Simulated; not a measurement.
# LiAlF4 (built on the sites of a database entry of RbAlF4): a soft mode frozen in, part 3 of 3

Which phase does LiAlF4 (built on the sites of a database entry of RbAlF4) fall into along its unstable mode, and how much energy does it gain?

DFT PBEsol, scalar-relativistic, plane waves, PAW.

So far. Step 5 (Energy along the mode, all amplitudes (two of the runs …): The lowest of the steps tried is the last one, at 0.6 Å, 44.3 meV/atom below the parent; the bottom of the well need not coincide with a step. Step 7 (The new phase in its own primitive cell): The largest force component left is 0.092 meV/Å and the pressure is 0.000 GPa, within the tolerances set. The cell now holds 12.97 Å³/atom. The relaxed cell has a, b, c = 3.510, 3.675, 6.032 Å (conventional setting).

The structure was built from a prototype and need not be the compound's stable phase.

### Step 8. Modes of the new phase

A relaxed structure may still be a saddle point, so its zone-centre modes are computed. The response to a homogeneous field gives the Born charges and the dielectric tensor, and its change with displacement the Raman tensors.

input.yaml

```yaml
crystal:
  lattice:
    - [3.5098356576, 0.0, 0.0]
    - [0.0, 3.6751277923, 0.0]
    - [0.0, 0.0, 6.0323551045]
  atoms:
    - { symbol: Li, position: [0.5, 0.0, 0.5] }
    - { symbol: Al, position: [0.0, 0.0, 0.0] }
    - { symbol: F, position: [0.0, 0.5, 0.0] }
    - { symbol: F, position: [0.5, 0.0, 0.0] }
    - { symbol: F, position: [0.0, 0.0, 0.297423543] }
    - { symbol: F, position: [0.0, 0.0, 0.702576457] }
kpoints:
  mp_grid: { grid: [6, 6, 4] }
hamiltonian:
  xc: pbesol
scf:
  occupations: { method: fixed }
output:
  eigenvalues: true
phonons:
  method: dfpt
  dielectric: true
  rigid_motions: translations
  raman: true
```

Run with:

```bash
dft run input.yaml --threads 8 --pin off --max-ram 14336MiB --backend cpu --events-out ev --progress --plain --runs-dir out
```

Numbers of over 12 decimals in the logs are rounded to 6 here.

What it wrote:

```text
[...]
Crystal: 6 atoms, lattice volume = 77.812 Å³
Basis set: ecut = 420 eV, 1527 PW (Γ), exchange–correlation on 48×50×90 points (8 copies of the dense FFT grid, shifted against one another)
Bands: 23, of which v1, the nominal top of the filled ones, is band 17 counted from 1 (16 counted from 0)
Symmetry: 8 space group operations
k-points: 76 of 144 (irreducible under 1 space group operation, time reversal used)
[...]
SCF iter   1: F=—  HF=-3937.720599 eV  |F-HF|=—  |Δ(HF+E_count)|=         —  Δρ=1.17e-2  dr2=6.29e-2  ethr=1.77e-3  ⟨swp⟩=4.9  Hψ=7541  notcnv=0  defer=286
[...]
SCF iter   9: F=-3937.700245 eV  HF=-3937.700245 eV  |F-HF|=3.68e-11  |Δ(HF+E_count)|=   1.05e-9  Δρ=1.66e-7  dr2=6.72e-12  ethr=1.00e-12  ⟨swp⟩=12.7  Hψ=11128  notcnv=0
SCF 1 converged in 9 iterations: F = -3937.700245 eV  dr2 = 6.72e-12
[...]
DFPT response loops at Γ: preconditioner auto → none (the input reference at scf.mixing.eps_inf says where Resta's filter doesn't serve); β = 0.50; Broyden in place of MSR1
── the response to a field inside a basis, on 6×6×4 k-points: an SCF that follows is theirs, and a resumed run solves both again ──
Bands: 18, of which v1, the nominal top of the filled ones, is band 17 counted from 1 (16 counted from 0)
k-points: 18 of 144
[...]
Eigensolver: Dense (18 Hₖ)
SCF iter   1: F=—  HF=-3937.697097 eV  |F-HF|=—  |Δ(HF+E_count)|=         —  Δρ=6.97e-4  dr2=6.80e-5  ethr=1.00e-1
[...]
SCF iter   7: F=-3937.697084 eV  HF=-3937.697084 eV  |F-HF|=6.14e-11  |Δ(HF+E_count)|=  9.60e-11  Δρ=3.97e-7  dr2=7.38e-11  ethr=1.00e-12
SCF 1 converged in 7 iterations: F = -3937.697084 eV  dr2 = 7.38e-11
[...]
SCF converged after 9 iterations
Free energy (F): -3937.700245 eV
[...]
Internal energy: -3937.700245 eV  (E = F + TS)
E sigma→0 (E₀):  -3937.700245 eV
Fermi energy:    -0.500254 eV
[...]
--- Band table (eV; the first three rows and the last of 76) ---
  k-point 0: bands = [... 13 lower, -1.4811, -1.2938, -1.2515, -1.1145, 5.9630, 9.6882, 10.2230, 13.4244, ... 2 higher]
  k-point 1: bands = [... 13 lower, -1.4945, -1.3918, -1.3742, -1.0418, 6.3063, 8.5891, 11.0305, 13.5036, ... 2 higher]
  k-point 2: bands = [... 13 lower, -1.6018, -1.4921, -1.2729, -0.9466, 6.9766, 7.5875, 11.4241, 13.4866, ... 2 higher]
  k-point 75: bands = [... 13 lower, -1.4422, -1.1973, -0.8556, -0.7398, 8.2116, 12.3775, 12.4874, 12.5309, ... 2 higher]
--- Phonons (Γ-DFPT): 15 representative perturbations + reference, on 76 of 144 k-points (Σ response iterations 52) ---
  k mesh reduced under 1 symmetry operation, with k and −k counted as one. Each operation leaves every solved perturbation unchanged. A smaller set is not considered because the run solves the response to a homogeneous field
  ASR residual: 1.160e-2 → 0.000e0 eV/Å²; symmetrization residual: 3.878e-6 eV/Å²
  ASR residual per site (eV/Å²): 3.16e-5 1.16e-2 2.83e-3 6.42e-3 7.27e-4 7.27e-4
[...]
ε∞ (high-frequency dielectric tensor):
        1.833240    -0.000000     0.000000
       -0.000000     1.796566    -0.000000
        0.000000     0.000000     1.785734
  softest optical mode at Γ: -144.04 cm⁻¹; the repairs (sum rule, projections) moved no ω² at Γ by more than (10.94 cm⁻¹)²
  Born effective charges Z* (e; rows j = field, columns β = displacement):
    site 0:
         1.23126    0.00000   -0.00000
         0.00000    0.82000    0.00000
        -0.00000    0.00000    1.24398
    site 1:
         2.91901   -0.00000   -0.00000
         0.00000    2.97043   -0.00000
        -0.00000   -0.00000    2.54822
    site 2:
        -0.68379    0.00000   -0.00000
        -0.00000   -1.66576   -0.00000
        -0.00000    0.00000   -0.63878
    site 3:
        -1.61891   -0.00000   -0.00000
        -0.00000   -0.66581   -0.00000
        -0.00000   -0.00000   -0.67554
    site 4:
        -0.92378   -0.00000   -0.00000
        -0.00000   -0.72943    0.00000
        -0.00000   -0.00000   -1.23894
    site 5:
        -0.92378   -0.00000    0.00000
         0.00000   -0.72943   -0.00000
         0.00000    0.00000   -1.23894
  Z* charge neutrality: 6.668e-5 e pre-enforcement
  k-mesh period / interband length: 22.1 Å / 0.82 Å = 26.91 at k = (0.0000, 0.0000, 0.0000), direct gap 7.078 eV — 14 or more, which is no proof of convergence
  Raman tensors (in the event stream and the table raman_tensors.tsv): an entry may err by 1.7e-3 Å², one of the second-order susceptibility by 2.5e-20 pm/V (basis, points and sum rule); their sum over the sites missed zero by 2.776e-17 Å² ahead of its enforcement
  optical modes at Γ without the LO–TO term, one row a degenerate level:
      ω (cm⁻¹)  modes    IR ((D/Å)²/amu)  static Raman (Å⁴/amu)  depolarisation
       -144.04      1             5.9764                 0.0000               —
        166.04      1             0.3443                 0.0000               —
        166.30      1             7.4738                 0.0000               —
        187.28      1             0.0000                 0.1258           0.750
        197.62      1             0.0000                 0.1256           0.750
        200.72      1             0.0610                 0.0000               —
        221.44      1             1.0244                 0.0000               —
        224.02      1             0.1166                 0.0000               —
        296.02      1             8.7579                 0.0000               —
        342.18      1             4.3022                 0.0000               —
        411.94      1             0.4871                 0.0000               —
        541.08      1             0.0000                 3.3774           0.046
        576.83      1             5.7612                 0.0000               —
        610.83      1             6.4889                 0.0000               —
        776.17      1             7.8087                 0.0000               —
  optical modes at Γ + LO–TO along q̂ = [1.0000, 0.0000, 0.0000]:
      ω (cm⁻¹)  modes    IR ((D/Å)²/amu)  static Raman (Å⁴/amu)  depolarisation
        157.70      1             1.2229                 0.0000               —
        166.04      1             0.3443                 0.0000               —
        166.30      1             7.4738                 0.0000               —
        187.28      1             0.0000                 0.1258           0.750
        197.62      1             0.0000                 0.1256           0.750
        204.28      1             0.1417                 0.0000               —
        221.44      1             1.0244                 0.0000               —
        224.02      1             0.1166                 0.0000               —
        296.02      1             8.7579                 0.0000               —
        411.94      1             0.4871                 0.0000               —
        438.20      1             4.7221                 0.0000               —
        541.08      1             0.0000                 3.3774           0.046
        576.83      1             5.7612                 0.0000               —
        610.83      1             6.4889                 0.0000               —
        867.07      1            12.0617                 0.0000               —
  optical modes at Γ + LO–TO along q̂ = [0.0000, 1.0000, 0.0000]:
      ω (cm⁻¹)  modes    IR ((D/Å)²/amu)  static Raman (Å⁴/amu)  depolarisation
       -144.04      1             5.9764                 0.0000               —
        166.30      1             7.4738                 0.0000               —
        170.32      1             0.0254                 0.0000               —
        187.28      1             0.0000                 0.1258           0.750
        197.62      1             0.0000                 0.1256           0.750
        200.72      1             0.0610                 0.0000               —
        221.44      1             1.0244                 0.0000               —
        224.87      1             0.0053                 0.0000               —
        342.18      1             4.3022                 0.0000               —
        411.94      1             0.4871                 0.0000               —
        419.57      1             3.1172                 0.0000               —
        541.08      1             0.0000                 3.3774           0.046
        610.83      1             6.4889                 0.0000               —
        686.34      1            11.8322                 0.0000               —
        776.17      1             7.8087                 0.0000               —
  optical modes at Γ + LO–TO along q̂ = [0.0000, 0.0000, 1.0000]:
      ω (cm⁻¹)  modes    IR ((D/Å)²/amu)  static Raman (Å⁴/amu)  depolarisation
       -144.04      1             5.9764                 0.0000               —
        166.04      1             0.3443                 0.0000               —
        187.28      1             0.0000                 0.1258           0.750
        197.62      1             0.0000                 0.1256           0.750
        200.72      1             0.0610                 0.0000               —
        214.13      1             0.0343                 0.0000               —
        224.02      1             0.1166                 0.0000               —
        296.02      1             8.7579                 0.0000               —
        341.03      1             2.9337                 0.0000               —
        342.18      1             4.3022                 0.0000               —
        425.62      1             0.9960                 0.0000               —
        541.08      1             0.0000                 3.3774           0.046
        576.83      1             5.7612                 0.0000               —
        716.74      1            11.5102                 0.0000               —
        776.17      1             7.8087                 0.0000               —
```

Elapsed: 98 s, on 8 threads of Arm Neoverse V1, shared host; peak memory 1.6 GiB; 11 min of CPU time.

Numbers from this step:

```yaml
sum_rule_residual_before_enforcement: 0.01160 eV/Å²
miss_of_the_charge_sum_rule: 6.67e-5 e
point_group: mmm
highest_optical_mode_at_the_zone_centre_no_lo_to_term: 776.2 cm⁻¹
lowest_optical_zone_centre_mode: -144.0 cm⁻¹
mean_high_frequency_dielectric_constant: 1.805
largest_born_charge_third_of_the_trace: 2.813 e
top_of_the_zone_centre_spectrum_with_the_field: 867.1 cm⁻¹
```

Without the LO-TO term. Patterns of degenerate modes are one choice out of their space. Modes at Γ, with each element's share of the kinetic energy (negative means imaginary):

```tsv
mode	frequency (cm⁻¹)	symmetry	Li %	Al %	F %
1	-144.0	B3u	93	1	6
2	0.0	acoustic	6	25	69
3	0.0	acoustic	6	25	69
4	0.0	acoustic	6	25	69
5	166.0	B2u	29	3	69
6	166.3	B1u	63	3	34
7	187.3	B2g	0	0	100
8	197.6	B3g	0	0	100
9	200.7	B3u	1	1	98
10	221.4	B1u	10	0	89
11	224.0	B2u	55	12	34
12	296.0	B2u	10	45	45
13	342.2	B3u	0	44	56
14	411.9	B1u	16	8	76
15	541.1	Ag	0	0	100
16	576.8	B2u	0	16	84
17	610.8	B1u	4	64	32
18	776.2	B3u	0	30	70
```

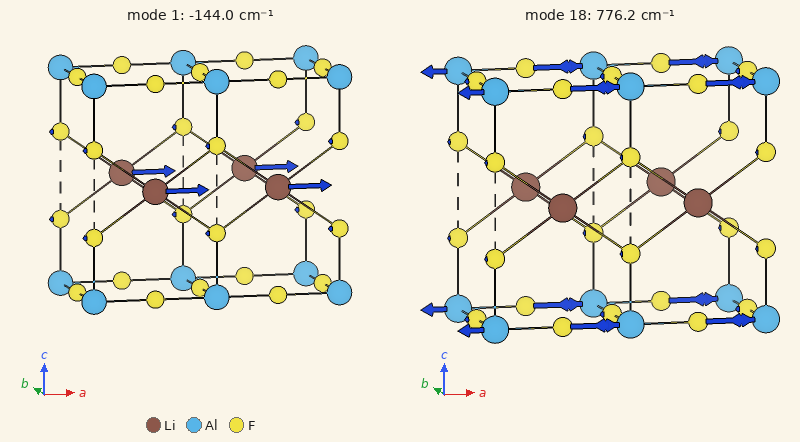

Displacement patterns of modes 1 and 18 at Γ; arrows are exaggerated. 2×1×1 cells are drawn. Some periodic images of atoms are drawn too.

Optical modes at the zone centre, without and with the macroscopic field of the longitudinal modes; each column is sorted by frequency, so a row need not hold one and the same mode. Modes with and without the field, by row:

```tsv
rank among optical modes	no field (cm⁻¹)	q along (1, 0, 0) (cm⁻¹)	q along (0, 1, 0) (cm⁻¹)	q along (0, 0, 1) (cm⁻¹)
1	-144	157.7	-144	-144
2	166	166	166.3	166
3	166.3	166.3	170.3	187.3
4	187.3	187.3	187.3	197.6
5	197.6	197.6	197.6	200.7
6	200.7	204.3	200.7	214.1
7	221.4	221.4	221.4	224
8	224	224	224.9	296
9	296	296	342.2	341
10	342.2	411.9	411.9	342.2
11	411.9	438.2	419.6	425.6
12	541.1	541.1	541.1	541.1
13	576.8	576.8	610.8	576.8
14	610.8	610.8	686.3	716.7
15	776.2	867.1	776.2	776.2
```

Born charge (rows field, columns displacement) (e), principal values of the symmetric part by kind of site:

```tsv
atom	atoms with these values	low	middle	high	mean
Li1	1	0.82	1.23	1.24	1.10
Al2	1	2.55	2.92	2.97	2.81
F3	1	-1.67	-0.68	-0.64	-1.00
F4	1	-1.62	-0.68	-0.67	-0.99
F5	2	-1.24	-0.92	-0.73	-0.96
```

In full for Al2:

```
2.92 0.00 0.00
0.00 2.97 0.00
0.00 0.00 2.55
```

High-frequency dielectric tensor:

```
1.83 0.00 0.00
0.00 1.80 0.00
0.00 0.00 1.79
```

Transverse modes; imaginary modes are left out. Infrared lines, with heights relative to the strongest:

```tsv
position (cm⁻¹)	lines merged	relative intensity
166	2	89
187	1	0.0
198	1	0.0
201	1	0.7
221	1	12
224	1	1.3
296	1	100
342	1	49
412	1	5.6
541	1	0.0
577	1	66
611	1	74
776	1	89
```

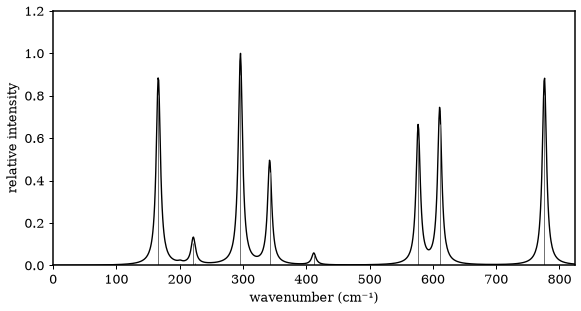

The infrared spectrum, broadened with Lorentzians of width 8 cm⁻¹; bars mark the lines.

Activity x (w_L - w)^4 (n + 1)/w, 532 nm, 300 K; imaginary modes are left out; modes without the macroscopic field alone. Raman lines, with heights relative to the strongest:

```tsv
position (cm⁻¹)	lines merged	relative intensity
166	2	0.0
187	1	18
198	1	17
201	1	0.0
221	1	0.0
224	1	0.0
296	1	0.0
342	1	0.0
412	1	0.0
541	1	100
577	1	0.0
611	1	0.0
776	1	0.0
```

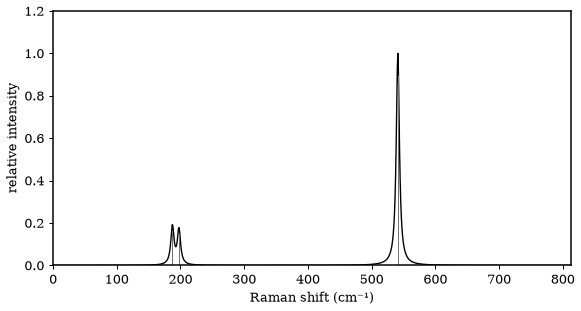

The Raman spectrum, broadened with Lorentzians of width 6 cm⁻¹; bars mark the lines.

Before it was imposed, the acoustic sum rule was missed by 0.012 eV/Å² and the charge sum rule by 6.7e-5 e. Small misses are needed for a sound result but don't prove that mesh and cutoff are converged. The lowest optical mode is imaginary, 144.0i cm⁻¹, so the energy falls along it.

### Step 9. Results

| Property | Result |
| --- | --- |
| unstable mode of the parent | q = (0, 0, 0), 247i cm⁻¹ |
| depth at the lowest point sampled | 44.3 meV/atom |
| largest atomic shift at that point | 0.6 Å |
| space group reached (within 0.01 Å) | Pmmm |
| energy gained over the parent (first relaxation, on the mesh of the frozen mode) | 142 meV/atom |
| volume per atom, phase reached | 13.0 Å³ |
| gap on the k-mesh, phase reached | 6.46 eV |
| lowest optical zone-centre mode, phase reached | -144 cm⁻¹ |
| highest optical mode at the zone centre (no LO-TO term), phase reached | 776 cm⁻¹ |

Along this mode the structure falls into Pmmm, 142 meV/atom below the parent. At the parent's cell the well is 44.29 meV/atom deep on the steps tried, with its lowest point at a shift of 0.6 Å. That is the last step tried, so the steps alone don't bracket the bottom of the well. Relaxing atoms and cell changes the gain by +98.13 meV/atom against the lowest step (energies at zero smearing). Most of the total comes from this relaxation. The new phase still has an imaginary mode at the zone centre of its cell, so it is a saddle point on the way to a lower structure. Of the 4 patterns followed to their end from this parent, this one ends 3.16 meV/atom above the lowest, Pmm2. Each path keeps the symmetry of its pattern, so a lower phase may lie along a pattern not tried. The q mesh is too sparse to interpolate, so only the solved wavevectors are given. The program warns that the interpolation holds no quadrupole term, so branches close to Γ can be off in this crystal. The starting cell was built on a prototype and not taken from a measurement, so the phase need not exist.

[Logs are printed without paths, hosts, clocks, repeated set-up lines and the standing remarks that a program may print on its own settings, such as how far it seeks lower states.]

[Hosts, paths, dates, database ids (printed as entryN), source tags and the programs' standing remarks are cut or masked in the printed files.]
